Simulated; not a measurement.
# A two-dimensional sheet of AlPF₂ of the chair type: a line through an energy map

One line of a two-coordinate grid on a two-dimensional sheet of AlPF₂ of the chair type (4 atoms in the cell): lattice constant a of the sheet (both vectors scaled alike) is varied, at thickness: height of F3 above F4, all heights scaled alike = 4.035 Å.

Computed with an electronic-structure code (DFT PBE+D3(BJ), scalar-relativistic, plane waves, PAW, unless a step's input says otherwise).

18 further runs of the same task are left out: 18 set aside as unsound or not needed.

**1. The system as given**

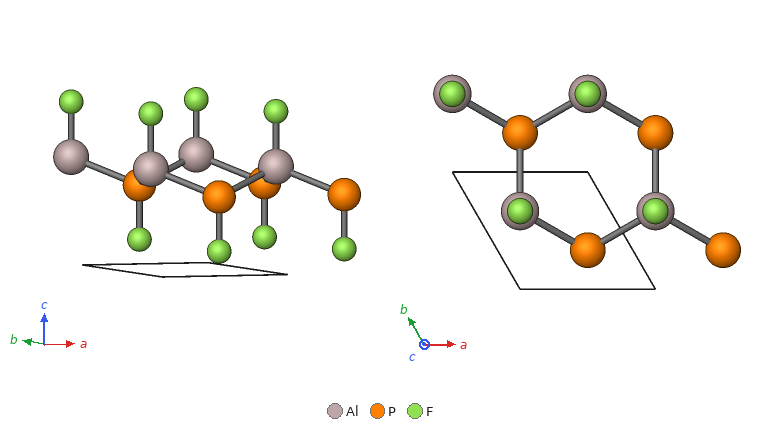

Start, viewed from the side (left, normal up) and from above (right); aluminium light grey, phosphorus orange, fluorine green; 2×2 surface cells, with atoms on the cell's edges repeated; the outline under the slab is one cell, and the vacuum is left out.

Structure file:

```
CELL_PARAMETERS angstrom
3.77400 0.00000 0.00000
-1.88700 3.26838 0.00000
0.00000 0.00000 32.00000
ATOMIC_POSITIONS crystal
Al 0.33333 0.66667 0.51252
P 0.66667 0.33333 0.48926
F 0.33333 0.66667 0.56434
F 0.66667 0.33333 0.43825
```

This is the geometry of the first run shown, built on a cell relaxed beforehand with the same method.

**2. Plan of the line**

Atoms count from 1 in the order of the input.

The lattice constant and the thickness of a sheet are varied, nothing relaxed.

The axes are (1) lattice constant a of the sheet (both vectors scaled alike): 7 values from 3.774 to 4.171 Å; (2) thickness: height of F3 above F4, all heights scaled alike: 7 values from 3.773 to 4.298 Å.

Nothing else is relaxed. Points are written as (first, second).

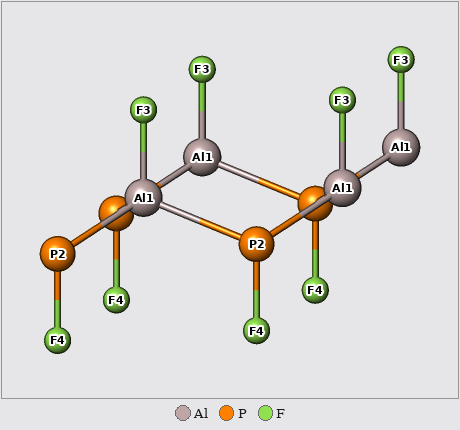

The geometry at (3.774 Å, 4.035 Å).

**3. Grid point (3.774 Å, 4.035 Å)**

The sheet is isolated along c: the input cuts the Coulomb interaction between periodic copies.

input.yaml

```yaml
crystal:
  lattice:
    - [3.774, 0.0, 0.0]
    - [-1.887, 3.2683798739, 0.0]
    - [0.0, 0.0, 32.0]
  atoms:
    - { symbol: Al, position: [0.3333333333, 0.6666666667, 0.5125196201] }
    - { symbol: P, position: [0.6666666667, 0.3333333333, 0.489264356] }
    - { symbol: F, position: [0.3333333333, 0.6666666667, 0.5643424194] }
    - { symbol: F, position: [0.6666666667, 0.3333333333, 0.4382486694] }
  periodic: [true, true, false]
basis:
  ecutwfc: 420
kpoints:
  mp_grid: { grid: [9, 9, 1] }
hamiltonian:
  xc: pbe
  dispersion: d3bj
scf:
  occupations: { method: gaussian, width: 0.02 }
output:
  forces: true
  stress: true
  eigenvalues: true
```

The run is started by

```
$ dft run input.yaml --threads 1 --pin off --max-ram 3072MiB --backend cpu --events-out ev --progress --plain --runs-dir out
```

Output, cut to the lines that bear on the results:

```text
Warning: RAYON_NUM_THREADS=1 ignored (pool sized by the plan → 1); use --threads N
[...]
Pseudopotentials: kind: paw
Pseudopotential: Al, paw, valence charge 3, recommended cutoff 420 eV (normal), Al.paw
Pseudopotential: P, paw, valence charge 5, recommended cutoff 420 eV (normal), P.paw
Pseudopotential: F, paw, valence charge 7, recommended cutoff 420 eV (normal), F.paw
Functional definition: PBE
[...]
Crystal: 4 atoms, lattice volume = 394.716 Å³
Basis set: ecut = 420 eV, 7763 PW (Γ), exchange–correlation on 54×54×432 points (8 copies of the dense FFT grid, shifted against one another)
Bands: 15, of which v1, the nominal top of the filled ones, is band 11 counted from 1 (10 counted from 0)
Symmetry: 6 space group operations
Space group: P3m1 (ITA 156), of the structure as read, at distance tolerance 7.3e-5 Å
k-points: 12 of 81 (time reversal used)
[...]
SCF iter   1: F=—  HF=-2911.628124 eV  |F-HF|=—  |Δ(HF+E_count)|=         —  Δρ=2.20e-3  dr2=4.80e-2  ethr=1.77e-3  ⟨swp⟩=13.6  Hψ=1796  notcnv=0
[...]
SCF iter   8: F=-2911.617756 eV  HF=-2911.617756 eV  |F-HF|=3.36e-8  |Δ(HF+E_count)|=   1.01e-6  Δρ=2.16e-6  dr2=9.85e-9  ethr=4.55e-10  ⟨swp⟩=13.2  Hψ=1179  notcnv=0
[...]
SCF converged after 8 iterations
Free energy (F): -2911.617756 eV
[...]
E sigma→0 (E₀):  -2911.617756 eV
Fermi energy:    -6.955128 eV
[...]
--- Forces (eV/Å), atoms counted from 1 ---
  atom   1  Al     0.00000000     0.00000000     0.69835048
  atom   2  P      0.00000000     0.00000000    -0.70612079
  atom   3  F      0.00000000     0.00000000     0.02290317
  atom   4  F     -0.00000000     0.00000000    -0.01539395
[...]
--- 2D stress c σ (N/m, compression-positive) ---
        4.344532       0.000000       0.000000
        0.000000       4.344532       0.000000
        0.000000       0.000000       0.000000
  P = ½ c Tr σ = 4.3445 N/m
--- Band table (eV; the first three rows and the last of 12) ---
  k-point 0: bands = ["-32.1693", "-29.5152", "-18.6264", "-14.2874", "-12.6386", "-12.6386", "-11.5106", "-10.3608", "-10.3608", "-7.4958", "-7.4958", "-6.4147", "-2.6033", "-2.0994", "-2.0994"]
[...]
  ° read free of the cell's end (the report's vacuum.weakly_bound_levels)
```

It took 8.6 s on 1 thread of Intel Xeon Platinum 8488C (Sapphire Rapids), shared host; peak memory 0.49 GiB.

From the log: gap on the mesh 1.08 eV; ionisation potential 8.45 eV (top face), 6.54 eV (bottom face); electron affinity 7.37 eV (top face), 5.46 eV (bottom face).

**4. Grid point (3.906 Å, 4.035 Å)**

Edit input.yaml of step 3 so:

```diff
@@ -2,4 +2,4 @@
   lattice:
-    - [3.774, 0.0, 0.0]
-    - [-1.887, 3.2683798739, 0.0]
+    - [3.906, 0.0, 0.0]
+    - [-1.953, 3.3826952272, 0.0]
     - [0.0, 0.0, 32.0]
@@ -24 +24,5 @@
   eigenvalues: true
+  write_density: true
+  write_potential: true
+  elf: true
+  volumetric_format: npy
```

The run is started by

```
$ dft run input.yaml --threads 1 --pin off --max-ram 3072MiB --backend cpu --events-out ev --progress --plain --runs-dir out
```

Output, cut to the lines that bear on the results:

```text
Warning: RAYON_NUM_THREADS=1 ignored (pool sized by the plan → 1); use --threads N
[...]
Pseudopotentials: kind: paw
Pseudopotential: Al, paw, valence charge 3, recommended cutoff 420 eV (normal), Al.paw
Pseudopotential: P, paw, valence charge 5, recommended cutoff 420 eV (normal), P.paw
Pseudopotential: F, paw, valence charge 7, recommended cutoff 420 eV (normal), F.paw
Functional definition: PBE
[...]
Crystal: 4 atoms, lattice volume = 422.810 Å³
Basis set: ecut = 420 eV, 8399 PW (Γ), exchange–correlation on 54×54×432 points (8 copies of the dense FFT grid, shifted against one another)
Bands: 15, of which v1, the nominal top of the filled ones, is band 11 counted from 1 (10 counted from 0)
Symmetry: 6 space group operations
Space group: P3m1 (ITA 156), of the structure as read, at distance tolerance 7.5e-5 Å
k-points: 12 of 81 (time reversal used)
[...]
SCF iter   1: F=—  HF=-2911.771910 eV  |F-HF|=—  |Δ(HF+E_count)|=         —  Δρ=1.97e-3  dr2=3.81e-2  ethr=1.77e-3  ⟨swp⟩=12.9  Hψ=1724  notcnv=0
[...]
WARN: The output density's exchange-correlation potential varies sharply where the density is thin. Do not read a vacuum level from v_tot or v_xc, or from such a field of the output density. On a cell that repeats whose density bears no net charge and no dipole along the vacuum's axis use [...]
SCF converged after 8 iterations
Free energy (F): -2911.764964 eV
[...]
E sigma→0 (E₀):  -2911.764964 eV
Fermi energy:    -6.797958 eV
[...]
--- Forces (eV/Å), atoms counted from 1 ---
  atom   1  Al     0.00000000    -0.00000000     0.18922773
  atom   2  P      0.00000000     0.00000000    -0.19278934
  atom   3  F      0.00000000     0.00000000     0.00997259
  atom   4  F     -0.00000000     0.00000000    -0.00666611
[...]
--- 2D stress c σ (N/m, compression-positive) ---
        1.216459       0.000000       0.000000
        0.000000       1.216459       0.000000
        0.000000       0.000000       0.000000
  P = ½ c Tr σ = 1.2165 N/m
--- Band table (eV; the first three rows and the last of 12) ---
  k-point 0: bands = ["-32.0355", "-29.4550", "-18.2267", "-14.0639", "-12.5583", "-12.5583", "-11.4623", "-10.3523", "-10.3523", "-7.4453", "-7.4453", "-6.1508", "-3.1603", "-2.1595", "-2.1595"]
[...]
```

Run time: 10 s. Hardware: 1 thread of Intel Xeon Platinum 8488C (Sapphire Rapids), shared host; peak memory 0.51 GiB.

From the log: gap on the mesh 1.29 eV; ionisation potential 8.35 eV (top face), 6.54 eV (bottom face); electron affinity 7.05 eV (top face), 5.25 eV (bottom face).

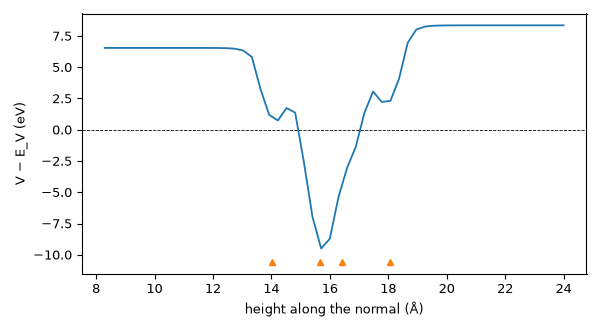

Plane-averaged electrostatic potential energy of an electron across the slab, counted from the valence-band top; triangles mark the atomic planes. The flat parts are the vacuum levels.

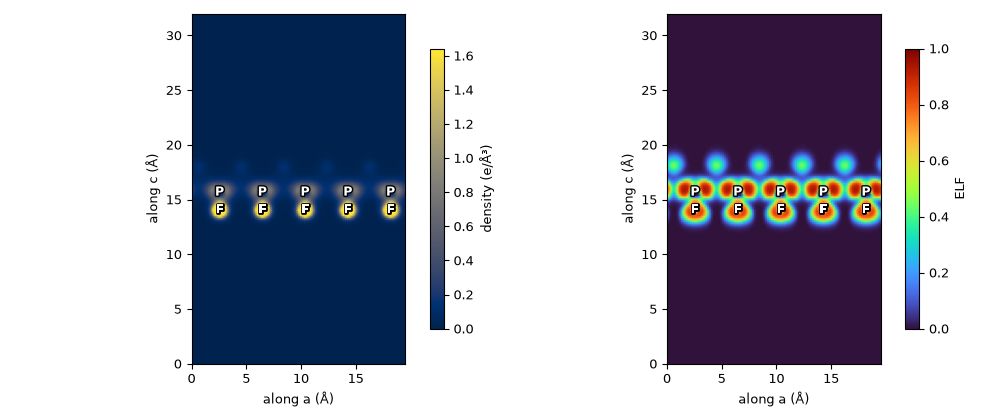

Density (left) and ELF (right) in a lattice plane of the grid's cell (edges 3.91 and 32.00 Å, at 0.333 of the third edge), which holds P and F. Only atoms in the plane are labelled; the density scale stops at 1.64 e/Å³. Both are smooth fields of the valence electrons: close to the nuclei they are not physical.

The highest ELF values outside the cores: 0.98 on the P–Al line, 1.2 Å from P; 0.85 beside F, off the lines to its neighbours, 0.5 Å from F; 0.84 in the shell around F, 0.6 Å from F.

**5. Grid point (3.973 Å, 4.035 Å)**

Edit input.yaml of step 4 so:

```diff
@@ -2,4 +2,4 @@
   lattice:
-    - [3.906, 0.0, 0.0]
-    - [-1.953, 3.3826952272, 0.0]
+    - [3.973, 0.0, 0.0]
+    - [-1.9865, 3.4407189292, 0.0]
     - [0.0, 0.0, 32.0]
```

The run is started by

```
$ dft run input.yaml --threads 1 --pin off --max-ram 3072MiB --backend cpu --events-out ev --progress --plain --runs-dir out
```

Output, cut to the lines that bear on the results:

```text
Warning: RAYON_NUM_THREADS=1 ignored (pool sized by the plan → 1); use --threads N
[...]
Pseudopotentials: kind: paw
Pseudopotential: Al, paw, valence charge 3, recommended cutoff 420 eV (normal), Al.paw
Pseudopotential: P, paw, valence charge 5, recommended cutoff 420 eV (normal), P.paw
Pseudopotential: F, paw, valence charge 7, recommended cutoff 420 eV (normal), F.paw
Functional definition: PBE
[...]
Crystal: 4 atoms, lattice volume = 437.439 Å³
Basis set: ecut = 420 eV, 8615 PW (Γ), exchange–correlation on 54×54×432 points (8 copies of the dense FFT grid, shifted against one another)
Bands: 15, of which v1, the nominal top of the filled ones, is band 11 counted from 1 (10 counted from 0)
Symmetry: 6 space group operations
Space group: P3m1 (ITA 156), of the structure as read, at distance tolerance 7.6e-5 Å
k-points: 12 of 81 (time reversal used)
[...]
SCF iter   1: F=—  HF=-2911.787124 eV  |F-HF|=—  |Δ(HF+E_count)|=         —  Δρ=1.89e-3  dr2=3.40e-2  ethr=1.77e-3  ⟨swp⟩=12.9  Hψ=1718  notcnv=0
[...]
WARN: The output density's exchange-correlation potential varies sharply where the density is thin. Do not read a vacuum level from v_tot or v_xc, or from such a field of the output density. On a cell that repeats whose density bears no net charge and no dipole along the vacuum's axis use [...]
SCF converged after 8 iterations
Free energy (F): -2911.781569 eV
[...]
E sigma→0 (E₀):  -2911.781569 eV
Fermi energy:    -6.720774 eV
[...]
--- Forces (eV/Å), atoms counted from 1 ---
  atom   1  Al     0.00000000    -0.00000000    -0.00445653
  atom   2  P      0.00000000     0.00000000     0.00060955
  atom   3  F      0.00000000    -0.00000000     0.00345342
  atom   4  F      0.00000000     0.00000000     0.00013672
[...]
--- 2D stress c σ (N/m, compression-positive) ---
       -0.009866       0.000000       0.000000
        0.000000      -0.009866       0.000000
        0.000000       0.000000       0.000000
  P = ½ c Tr σ = -0.0099 N/m
--- Band table (eV; the first three rows and the last of 12) ---
  k-point 0: bands = ["-31.9693", "-29.4296", "-18.0397", "-13.9509", "-12.5140", "-12.5140", "-11.4438", "-10.3481", "-10.3481", "-7.4086", "-7.4086", "-6.0332", "-3.4163", "-2.1833", "-2.1833"]
[...]
```

It took 9.1 s on 1 thread of Intel Xeon Platinum 8488C (Sapphire Rapids), shared host; peak memory 0.52 GiB.

This gives gap on the mesh 1.38 eV; ionisation potential 8.28 eV (top face), 6.53 eV (bottom face); electron affinity 6.91 eV (top face), 5.16 eV (bottom face).

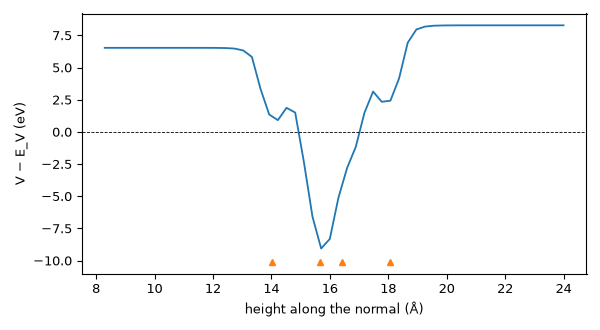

Plane-averaged electrostatic potential energy of an electron across the slab, counted from the valence-band top; triangles mark the atomic planes. The flat parts are the vacuum levels.

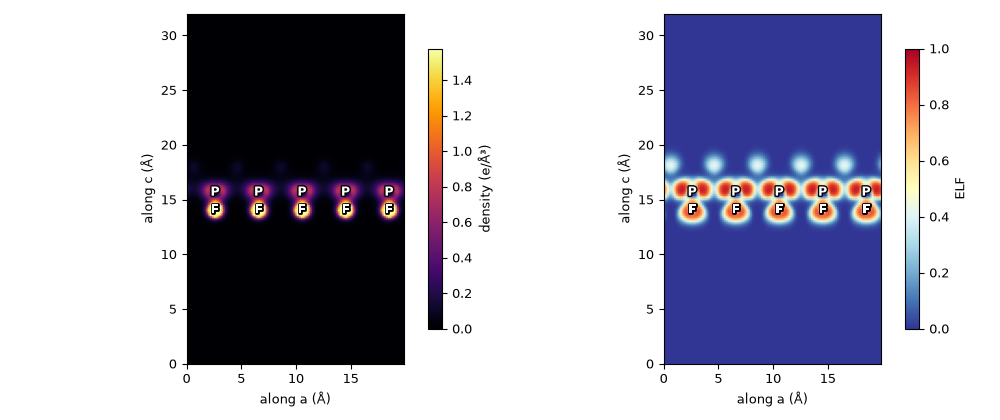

Density (left) and ELF (right) in a lattice plane of the grid's cell (edges 3.97 and 32.00 Å, at 0.333 of the third edge), which holds P and F. Only atoms in the plane are labelled; the density scale stops at 1.58 e/Å³. Both are smooth fields of the valence electrons: close to the nuclei they are not physical.

The highest ELF values outside the cores: 0.97 on the P–Al line, 1.2 Å from P; 0.85 beside F, off the lines to its neighbours, 0.5 Å from F; 0.84 in the shell around F, 0.5 Å from F.

**6. Grid point (4.039 Å, 4.035 Å)**

Edit input.yaml of step 5 so:

```diff
@@ -2,4 +2,4 @@
   lattice:
-    - [3.973, 0.0, 0.0]
-    - [-1.9865, 3.4407189292, 0.0]
+    - [4.039, 0.0, 0.0]
+    - [-2.0195, 3.4978766059, 0.0]
     - [0.0, 0.0, 32.0]
@@ -24,5 +24 @@
   eigenvalues: true
-  write_density: true
-  write_potential: true
-  elf: true
-  volumetric_format: npy
```

The run is started by

```
$ dft run input.yaml --threads 1 --pin off --max-ram 3072MiB --backend cpu --events-out ev --progress --plain --runs-dir out
```

Output, cut to the lines that bear on the results:

```text
Warning: RAYON_NUM_THREADS=1 ignored (pool sized by the plan → 1); use --threads N
[...]
Pseudopotentials: kind: paw
Pseudopotential: Al, paw, valence charge 3, recommended cutoff 420 eV (normal), Al.paw
Pseudopotential: P, paw, valence charge 5, recommended cutoff 420 eV (normal), P.paw
Pseudopotential: F, paw, valence charge 7, recommended cutoff 420 eV (normal), F.paw
Functional definition: PBE
[...]
Crystal: 4 atoms, lattice volume = 452.094 Å³
Basis set: ecut = 420 eV, 8867 PW (Γ), exchange–correlation on 54×54×432 points (8 copies of the dense FFT grid, shifted against one another)
Bands: 15, of which v1, the nominal top of the filled ones, is band 11 counted from 1 (10 counted from 0)
Symmetry: 6 space group operations
Space group: P3m1 (ITA 156), of the structure as read, at distance tolerance 7.7e-5 Å
k-points: 12 of 81 (time reversal used)
[...]
SCF iter   8: F=-2911.766378 eV  HF=-2911.766378 eV  |F-HF|=4.01e-8  |Δ(HF+E_count)|=   1.88e-7  Δρ=2.66e-6  dr2=1.72e-8  ethr=4.55e-10  ⟨swp⟩=11.1  Hψ=1087  notcnv=0
[...]
SCF converged after 8 iterations
Free energy (F): -2911.766378 eV
[...]
E sigma→0 (E₀):  -2911.766378 eV
Fermi energy:    -6.648869 eV
[...]
--- Forces (eV/Å), atoms counted from 1 ---
  atom   1  Al    -0.00000000    -0.00000000    -0.16082959
  atom   2  P      0.00000000     0.00000000     0.15497440
  atom   3  F      0.00000000    -0.00000000    -0.00265887
  atom   4  F      0.00000000     0.00000000     0.00830401
[...]
--- 2D stress c σ (N/m, compression-positive) ---
       -1.019293       0.000000       0.000000
        0.000000      -1.019293       0.000000
        0.000000       0.000000       0.000000
  P = ½ c Tr σ = -1.0193 N/m
--- Band table (eV; the first three rows and the last of 12) ---
  k-point 0: bands = ["-31.9057", "-29.4075", "-17.8659", "-13.8406", "-12.4690", "-12.4690", "-11.4293", "-10.3440", "-10.3440", "-7.3666", "-7.3666", "-5.9313", "-3.6454", "-2.2030", "-2.2030"]
[...]
```

Wall time 7 s (1 thread of Intel Xeon Platinum 8488C (Sapphire Rapids), shared host); peak memory 0.5 GiB.

Read from this run: gap on the mesh 1.44 eV; ionisation potential 8.21 eV (top face), 6.52 eV (bottom face); electron affinity 6.78 eV (top face), 5.09 eV (bottom face).

**7. The run at (4.105 Å, 4.035 Å)**

Edit input.yaml of step 6 so:

```diff
@@ -2,4 +2,4 @@
   lattice:
-    - [4.039, 0.0, 0.0]
-    - [-2.0195, 3.4978766059, 0.0]
+    - [4.105, 0.0, 0.0]
+    - [-2.0525, 3.5550342825, 0.0]
     - [0.0, 0.0, 32.0]
```

The run is started by

```
$ dft run input.yaml --threads 1 --pin off --max-ram 3072MiB --backend cpu --events-out ev --progress --plain --runs-dir out
```

Output, cut to the lines that bear on the results:

```text
Warning: RAYON_NUM_THREADS=1 ignored (pool sized by the plan → 1); use --threads N
[...]
Pseudopotentials: kind: paw
Pseudopotential: Al, paw, valence charge 3, recommended cutoff 420 eV (normal), Al.paw
Pseudopotential: P, paw, valence charge 5, recommended cutoff 420 eV (normal), P.paw
Pseudopotential: F, paw, valence charge 7, recommended cutoff 420 eV (normal), F.paw
Functional definition: PBE
[...]
Crystal: 4 atoms, lattice volume = 466.989 Å³
Basis set: ecut = 420 eV, 9059 PW (Γ), exchange–correlation on 60×60×432 points (8 copies of the dense FFT grid, shifted against one another)
Bands: 15, of which v1, the nominal top of the filled ones, is band 11 counted from 1 (10 counted from 0)
Symmetry: 6 space group operations
Space group: P3m1 (ITA 156), of the structure as read, at distance tolerance 7.8e-5 Å
k-points: 12 of 81 (time reversal used)
[...]
SCF iter   8: F=-2911.724273 eV  HF=-2911.724273 eV  |F-HF|=2.76e-8  |Δ(HF+E_count)|=   2.33e-7  Δρ=2.57e-6  dr2=2.31e-8  ethr=4.55e-10  ⟨swp⟩=10.4  Hψ=1113  notcnv=0
[...]
SCF converged after 8 iterations
Free energy (F): -2911.724273 eV
[...]
E sigma→0 (E₀):  -2911.724273 eV
Fermi energy:    -6.583102 eV
[...]
--- Forces (eV/Å), atoms counted from 1 ---
  atom   1  Al     0.00000000    -0.00000000    -0.28811355
  atom   2  P      0.00000000     0.00000000     0.27853812
  atom   3  F      0.00000000    -0.00000000    -0.00840700
  atom   4  F      0.00000000     0.00000000     0.01774890
[...]
--- 2D stress c σ (N/m, compression-positive) ---
       -1.856560      -0.000000      -0.000000
        0.000000      -1.856560       0.000000
        0.000000       0.000000       0.000000
  P = ½ c Tr σ = -1.8566 N/m
--- Band table (eV; the first three rows and the last of 12) ---
  k-point 0: bands = ["-31.8438", "-29.3885", "-17.7018", "-13.7311", "-12.4229", "-12.4229", "-11.4180", "-10.3401", "-10.3401", "-7.3198", "-7.3198", "-5.8466", "-3.8471", "-2.2195", "-2.2195"]
[...]
```

Run time: 7.9 s. Hardware: 1 thread of Intel Xeon Platinum 8488C (Sapphire Rapids), shared host; peak memory 0.53 GiB.

From the log: gap on the mesh 1.47 eV; ionisation potential 8.14 eV (top face), 6.50 eV (bottom face); electron affinity 6.66 eV (top face), 5.03 eV (bottom face).

**8. The line in numbers**

| lattice constant a of the sheet (both vectors scaled alike) (Å) | step | energy (meV/atom) | slope (meV/atom per Å) | band gap on the k-mesh (eV) |
| --- | --- | --- | --- | --- |
| 3.774 | 3 | 41 | −443 | 1.08 |
| 3.840 | – | 17 | −275 | 1.20 |
| 3.906 | 4 | 4.2 | −128 | 1.29 |
| 3.973 | 5 | 0 | 1 | 1.38 |
| 4.039 | 6 | 3.8 | 111 | 1.44 |
| 4.105 | 7 | 14 | 206 | 1.47 |
| 4.171 | – | 31 | 287 | 1.49 |

Energies count from the lowest point of the line. Rows without a step come from runs not printed here or follow by symmetry. Slopes come from the forces (and the stress, where the cell changes), not from differences of energies.

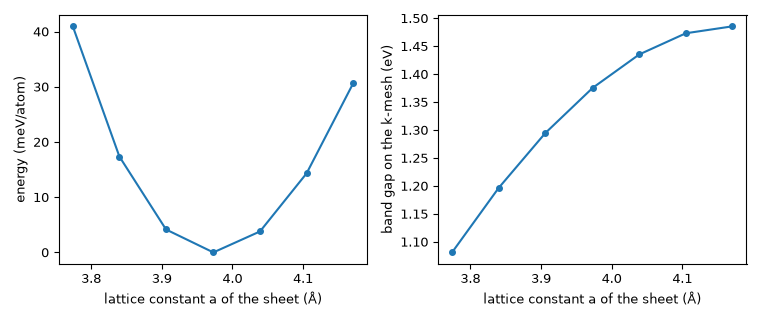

Energy and band gap on the k-mesh along the line.

What this shows: Along the line the energy is lowest at 3.973 Å. Energies and slopes round the minimum, fitted together, put the minimum at 3.9725 Å, with a curvature of about 1800 meV/atom per Å². The highest point computed, at 3.774 Å, lies 41 meV/atom above the lowest. This is one cut through a surface in two coordinates; it holds the lowest point sampled, which need not be a minimum.

The gaps are Kohn-Sham values of a semilocal functional, not quasiparticle or optical gaps. Such gaps usually fall short of the measured ones.
